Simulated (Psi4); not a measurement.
**wB97M-V/def2-TZVPP (core potential) run of AuF (SMILES [F][Au])**

Aim: the vertical singlet–triplet gap of AuF at wB97M-V/def2-TZVPP (core potential), from 2 runs. 

The results are computed with Psi4 1.11.

2 further runs of the same task are left out: 2 set aside as unsound or not needed.

## Step 1: The molecule

AuF: 2 atoms, total charge 0, spin state singlet. As SMILES, `[F][Au]`. Geometry: relaxed at PBE0-D4/def2-TZVP.

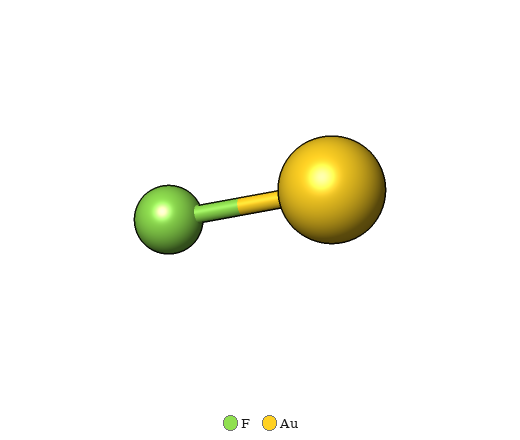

The structure, seen from a chosen angle (fluorine green, gold amber).

## Step 2: A single-point energy at wB97M-V/def2-TZVPP (core potential)

The input, job.dat:

```
memory 1.6 GB

molecule m {
  0 1
  F      0.839700    -0.327100     0.415300
  Au    -0.810300     0.267000    -0.411300
  symmetry c1
}

set globals {
  basis                def2-TZVPP
  puream               true
  e_convergence        1e-09
  d_convergence        1e-08
  scf_type             pk
  dft_radial_points    99
  dft_spherical_points 590
}

e, wfn = energy('wb97m-v', return_wfn=True)
```

Command:

```sh
psi4 job.dat job.out -n 1
```

job.out:

```text
[...]
    !!!  WARNING: ECP capability is in beta. Please check occupations closely.  !!!
[...]
  Running in c1 symmetry.
[...]
  Nuclear repulsion =   46.674225362259456
[...]
  Multiplicity = 1
[...]
  Nalpha       = 14
  Nbeta        = 14
[...]
    Number of basis functions: 87
[...]
   @RKS iter   1:  -235.31141522073901   -4.70063e-01   6.92953e-03 DIIS/ADIIS
[...]
   @RKS iter  13:  -235.47238161509807   -1.50635e-12   5.48021e-09 DIIS
[...]
    Orbital Energies [Eh]
    ---------------------
    Doubly Occupied:
       1A    -24.824435     2A     -4.315066     3A     -2.498985
       4A     -2.483306     5A     -2.483306     6A     -1.211606
       7A     -0.536612     8A     -0.499689     9A     -0.499689
      10A     -0.439921    11A     -0.439921    12A     -0.405620
      13A     -0.405620    14A     -0.390474
[...]
  @RKS Final Energy:  -235.47238161509807
   => Energetics <=
    Nuclear Repulsion Energy =             46.6742253622594561
    One-Electron Energy =                -471.5901521531250182
    Two-Electron Energy =                 205.5934738079955366
    DFT Exchange-Correlation Energy =     -16.2609123539493723
    Empirical Dispersion Energy =           0.0000000000000000
    VV10 Nonlocal Energy =                  0.1109837217213359
    Total Energy =                       -235.4723816150980724
[...]
 Multipole Moments:
 ------------------------------------------------------------------------------------
     Multipole            Electronic (a.u.)      Nuclear  (a.u.)        Total (a.u.)
 ------------------------------------------------------------------------------------
 L = 1.  Multiply by 2.5417464519 to convert [e a0] to [Debye]
 Dipole X            :         -0.0000001           -0.0000000           -0.0000001
 Dipole Y            :         -0.0000003            0.0000000           -0.0000003
 Dipole Z            :        -25.7725324           23.9489872           -1.8235452
 Magnitude           :                                                    1.8235452
[...]
```

Run time: 28 s. Hardware: 1 thread of AMD EPYC 7R43 (Zen 3), shared host; peak memory 0.98 GiB.

## Step 3: The triplet

The input, auf.inp:

```
memory 1.6 GB

molecule geom {
  0 3
  F      1.58680303    -0.61812942     0.78480326
  Au    -1.53124508     0.50455688    -0.77724436
  units bohr
  symmetry c1
}

set reference uks
set puream true
set e_convergence 1e-09
set d_convergence 1e-08
set scf_type pk
set dft_radial_points 99
set dft_spherical_points 590
set maxiter 200

energy("wb97m-v/def2-TZVPP")
print_variables()
```

Command:

```sh
psi4 auf.inp auf.out -n 1
```

auf.out:

```text
[...]
    !!!  WARNING: ECP capability is in beta. Please check occupations closely.  !!!
[...]
  Running in c1 symmetry.
[...]
  Nuclear repulsion =   46.674225269671112
[...]
  Multiplicity = 3
[...]
  Nalpha       = 15
  Nbeta        = 13
[...]
    Number of basis functions: 87
[...]
   @UKS iter   1:  -235.30578348756237   -4.87500e-01   5.73065e-03 DIIS/ADIIS
[...]
   @UKS iter  20:  -235.39944038251275   -1.99236e-11   3.13351e-09 DIIS
[...]
   @S^2 Observed:                2.004156800E+00
[...]
    Orbital Energies [Eh]
    ---------------------
    Alpha Occupied:
       1A    -24.852633     2A     -4.391282     3A     -2.579579
       4A     -2.554463     5A     -2.554463     6A     -1.252235
       7A     -0.609226     8A     -0.545846     9A     -0.545846
      10A     -0.506708    11A     -0.506708    12A     -0.460975
      13A     -0.449498    14A     -0.449498    15A     -0.323082
    Alpha Virtual:
      16A      0.027353    17A      0.027353    18A      0.077264
      19A      0.173035    20A      0.333631    21A      0.344088
      22A      0.344089    23A      0.369718    24A      0.369718
      25A      0.575968    26A      0.575968    27A      0.586158
[...]
  @UKS Final Energy:  -235.39944038251275
   => Energetics <=
    Nuclear Repulsion Energy =             46.6742252696711120
    One-Electron Energy =                -470.3154376661555602
    Two-Electron Energy =                 204.3252214245352150
    DFT Exchange-Correlation Energy =     -16.1942182127681953
    Empirical Dispersion Energy =           0.0000000000000000
    VV10 Nonlocal Energy =                  0.1107688022046497
    Total Energy =                       -235.3994403825127506
[...]
 Multipole Moments:
 ------------------------------------------------------------------------------------
     Multipole            Electronic (a.u.)      Nuclear  (a.u.)        Total (a.u.)
 ------------------------------------------------------------------------------------
 L = 1.  Multiply by 2.5417464519 to convert [e a0] to [Debye]
 Dipole X            :          0.0000000            0.0000000            0.0000000
 Dipole Y            :          0.0000000           -0.0000000            0.0000000
 Dipole Z            :        -24.7937380           23.9489872           -0.8447508
 Magnitude           :                                                    0.8447508
[...]
```

It took 55 s on 1 thread of AMD EPYC 7R43 (Zen 3), shared host; peak memory 1 GiB.

## Step 4: Summary of results

At wB97M-V/def2-TZVPP (core potential):

| quantity | value |
| --- | --- |
| singlet: total energy | -235.47238 Eh |
| singlet: dipole moment | 4.63 D |
| singlet: HOMO energy | -10.63 eV |
| singlet: LUMO energy | -1.94 eV |
| singlet: HOMO–LUMO gap | 8.68 eV |
| triplet: total energy | -235.39944 Eh |
| triplet: dipole moment | 2.15 D |
| triplet: HOMO energy (highest over α and β) | -8.79 eV |
| triplet: LUMO energy (lowest over α and β) | -3.84 eV |
| triplet: ⟨S²⟩ | 2.004 |
| vertical energy of the triplet above the singlet | 1.985 eV |

At this shape the triplet lies 1.98 eV (46 kcal/mol) above the singlet.
